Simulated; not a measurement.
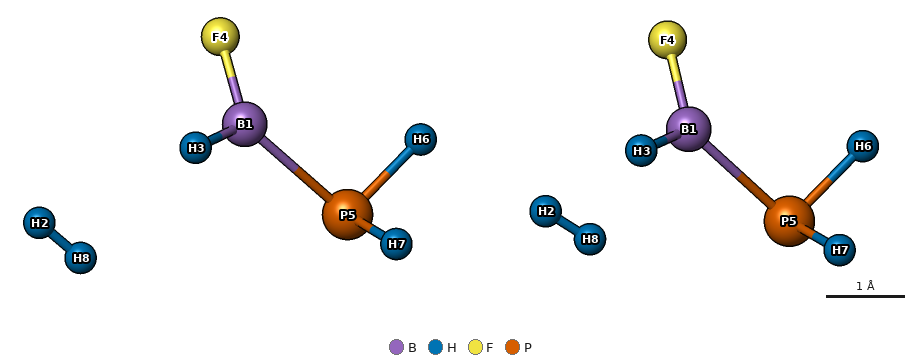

Two geometries of BPH5F, drawn at one scale. One is the start of a relaxation, the other its converged end. The picture is a ball-and-stick view, seen at a tilt.

These are results of RKS BHLYP-D4/def2-mTZVP, not measurements. Set-up: no spin polarisation; force threshold 0.03 eV/Å; at most 50 steps.

Q: Which of the two is the end point?

A: The left one is the relaxed one. The run was meant to prepare an end point of a later path (reaction) calculation, from a guessed geometry; whether the relaxed structure still is that end point isn't judged here. Over 7 geometry steps the energy falls by 16.3 kJ/mol. The largest force component goes from 1.4 to 0.025 eV/Å. H8 moves most after the best rigid fit: 0.73 Å. By element the largest moves are H 0.73 Å, P 0.27 Å, B 0.23 Å, F 0.18 Å. Near-neighbour distances that change, for instance: H2–H8 0.704 → 0.736 Å. The run took 43 s on 1 thread of Intel(R) Xeon(R) Platinum 8175M CPU @ 2.50GHz (Skylake/Cascade Lake), on a shared host, peak memory 0.15 GiB.

Limits of the set-up: the start holds two separate molecules, 2.3 Å apart at their closest, whose relative position is a soft coordinate.
